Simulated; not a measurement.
# CH2 (SMILES [CH2]) at RPA@PBE/3-21G

What is the electronic atomisation energy of CH2 at RPA@PBE/3-21G? 

The calculation is run with an electronic-structure code.

61 further runs of the same task are left out: 2 that didn't finish, 59 set aside as unsound or not needed.

**1. The system as given**

The species is CH2 (3 atoms), meant as a triplet with charge 0. SMILES: `[CH2]`. The coordinates come from a GFN2-xTB relaxation.

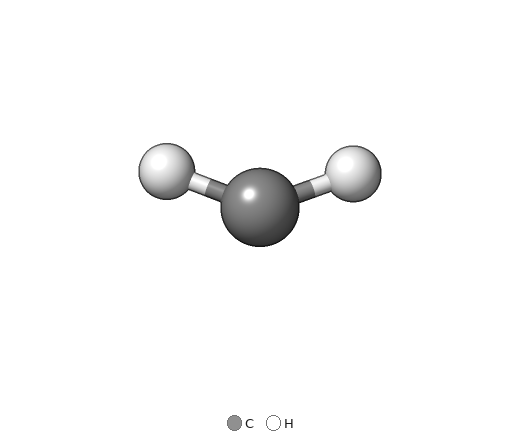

Viewed from a chosen angle; carbon grey, hydrogen white.

**2. The energy at RPA@PBE/3-21G**

Contents of job.yaml:

```yaml
crystal:
  periodic: [false, false, false]
  atoms:
    - {symbol: C, position_ang: [0.161210, -0.206190, 0.067950]}
    - {symbol: H, position_ang: [0.548430, 0.731710, 0.380840]}
    - {symbol: H, position_ang: [-0.709640, -0.525520, -0.448790]}
basis:
  gaussian:
    orbitals: 3-21G.json
magnetization:
  spin_polarized: true
  initial_magnetization: 2
hamiltonian:
  xc: pbe
accuracy: high
correlation:
  method: rpa
  frozen_orbitals: {C: 1, H: 0}
```

The basis set 3-21G is read from a file made from the Basis Set Exchange's data (not shown).

Command:

```sh
$ dft run job.yaml --threads 1 --pin off --max-ram 2610MiB --events-out events.jsonl --progress --plain --runs-dir runs
```

Output:

```text
Warning: RAYON_NUM_THREADS=1 ignored (pool sized by the plan → 1); use --threads N
Functional definition: PBE
  name "PBE"
  parameter kappa = 0.804
  parameter beta = 0.06672455060314922
  exchange = pbe_x(kappa = kappa, mu = beta*pi^2/3)
  correlation = pbe_c(beta = beta)
250 factors; integrals over basis functions are off by at most 3.3e-9 eV
mean field evaluation 1: about -1056.6172 eV, gradient 1.4e1 eV
mean field evaluation 2: about -1056.5975 eV, gradient 1.4e1 eV
mean field evaluation 4: about -1057.7106 eV, gradient 3.9e-1 eV
mean field evaluation 8: about -1057.7113 eV, gradient 1.0e-3 eV
mean field evaluation 16: about -1057.7113 eV, gradient 6.7e-8 eV
mean field -1057.71131264 eV, -38.8701737969 hartree, gradient 6.7e-8 eV, S^2 2.005086; 0 other end points of the search recorded, 0 dependent functions left out
1 core orbitals not correlated: weight in the atoms' cores, before any rotation towards them, 1.000 or more for the frozen orbitals, at most 0.000 for the correlated occupied ones
reference -1053.22679501 eV, -38.7053708137 hartree; 4, 2 occupied and 8, 10 virtual orbitals, 250 factors
Total energy: -1056.25853310 eV, -38.8167851337 hartree
```

It took 0.52 s on 1 thread of Arm Neoverse V2, shared host.

**3. The C atom**

Contents of run.yaml:

```yaml
crystal:
  periodic: [false, false, false]
  atoms:
    - {symbol: C, position_ang: [0.000000, 0.000000, 0.000000]}
basis:
  gaussian:
    orbitals: 3-21G.json
magnetization:
  spin_polarized: true
  initial_magnetization: 2
hamiltonian:
  xc: {name: PBE}
correlation:
  method: rpa
  frozen_orbitals: {C: 1}
accuracy: high
```

The basis set 3-21G is read from a file made from the Basis Set Exchange's data (not shown).

Run the same way, it converges to -37.56786 Eh (log not shown).

**4. The H atom, same level**

Contents of job.yaml:

```yaml
crystal:
  periodic: [false, false, false]
  atoms:
    - {symbol: H, position_ang: [0.000000, 0.000000, 0.000000]}
basis:
  gaussian: {orbitals: 3-21G.json}
magnetization: {spin_polarized: true, initial_magnetization: 1}
hamiltonian: {xc: pbe}
accuracy: high
correlation: {method: rpa, frozen_orbitals: {H: 0}}
```

The basis set 3-21G is read from a file made from the Basis Set Exchange's data (not shown).

Run the same way, it converges to -0.50137 Eh (log not shown).

**5. Summary of results**

Level: RPA@PBE/3-21G, 1 core orbital frozen.

```
                                   quantity         value
                     molecule: total energy  -38.81679 Eh
 molecule: RPA correlation energy (valence)    -111.4 mEh
molecule: ⟨S²⟩ of the reference determinant         2.005
                       C atom: total energy  -37.56786 Eh
   C atom: RPA correlation energy (valence)     -88.1 mEh
  C atom: ⟨S²⟩ of the reference determinant         2.000
                       H atom: total energy   -0.50137 Eh
             H atom: RPA correlation energy      -5.2 mEh
  H atom: ⟨S²⟩ of the reference determinant         0.750
              electronic atomisation energy      6.699 eV
```

What this shows: Taking the molecule apart into free atoms costs 6.70 eV (646 kJ/mol), before zero-point energy and without spin-orbit coupling. The basis has no polarisation functions, which makes bonds too weak.
